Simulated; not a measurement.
System: C6HNO5W (W(NCH)(CO)5).

Input

```
crystal:
  periodic: [false, false, false]
  atoms:
    - {symbol: W, position_ang: [0.002733, 0.000663, -0.319186]}
    - {symbol: N, position_ang: [-0.014645, -0.003559, 1.838032]}
    - {symbol: C, position_ang: [-0.023979, -0.006216, 2.999428]}
    - {symbol: H, position_ang: [-0.032784, -0.008928, 4.078187]}
    - {symbol: C, position_ang: [0.017804, 0.004891, -2.336712]}
    - {symbol: O, position_ang: [0.026170, 0.007431, -3.492726]}
    - {symbol: C, position_ang: [2.070898, -0.003218, -0.315474]}
    - {symbol: O, position_ang: [3.222370, -0.005337, -0.337263]}
    - {symbol: C, position_ang: [-2.065254, 0.004631, -0.347091]}
    - {symbol: O, position_ang: [-3.216258, 0.006896, -0.386469]}
    - {symbol: C, position_ang: [0.006980, 2.068816, -0.326283]}
    - {symbol: O, position_ang: [0.009700, 3.220164, -0.353623]}
    - {symbol: C, position_ang: [-0.000946, -2.067487, -0.334546]}
    - {symbol: O, position_ang: [-0.002790, -3.218728, -0.366285]}
basis:
  gaussian: {orbitals: def2-TZVP, initial_orbitals: start.molden}
hamiltonian: {xc: pbe0, dispersion: d4}
scf: {omitted_lower_state_checks: [starts]}
output: {orbitals: {seedname: orbitals}}
```

Command:

```sh
dft run in.yaml --threads 6 --pin off --events-out ev --progress --plain --max-ram 7833MiB
```

Geometry: r2SCAN-D4/def2-SVP; core potentials replace the inner electrons of W.

These are results of RKS PBE0-D4/def2-TZVP, not measurements.

What will maps of the electron density and electron localisation function show?

Answer. C–O (1.16 Å): the density is about 3.9 e/Å³ at the midpoint; the ELF peaks at about 0.85 between the atoms; a multiple bond.
C–N (1.16 Å): ρ is about 3.5 e/Å³ halfway; the ELF peaks at about 0.85 between the atoms; a multiple bond.
C–W (2.02 Å): ρ at the midpoint is about 0.82 e/Å³; the ELF peaks at about 0.90 in the valence shell of C, 0.6 Å from its nucleus, and is about 0.20 at the midpoint.
W–N (2.16 Å): ρ is about 0.53 e/Å³ halfway; the ELF peaks at about 0.95 in the valence shell of N, 0.6 Å from its nucleus, and is about 0.15 at the midpoint.

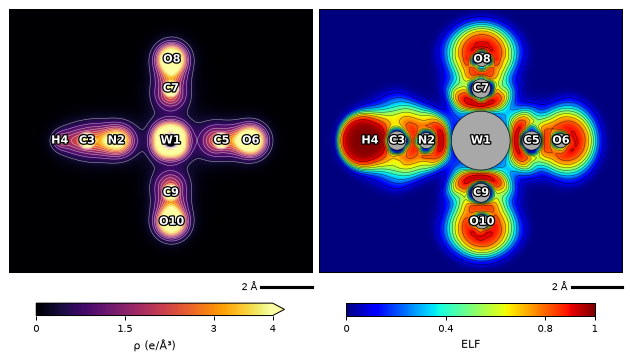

Computed electron density and electron localisation function on the plane of atoms C5, W1 and C7, in this order. Grey discs cover the atomic cores in the ELF map. 

Timing: the PBE0-D4/def2-TZVP single point behind this (14 atoms in its input) needed 6 s (wall time) on 6 threads of Intel Xeon 6975P-C. The host was shared, and the program was a development build.
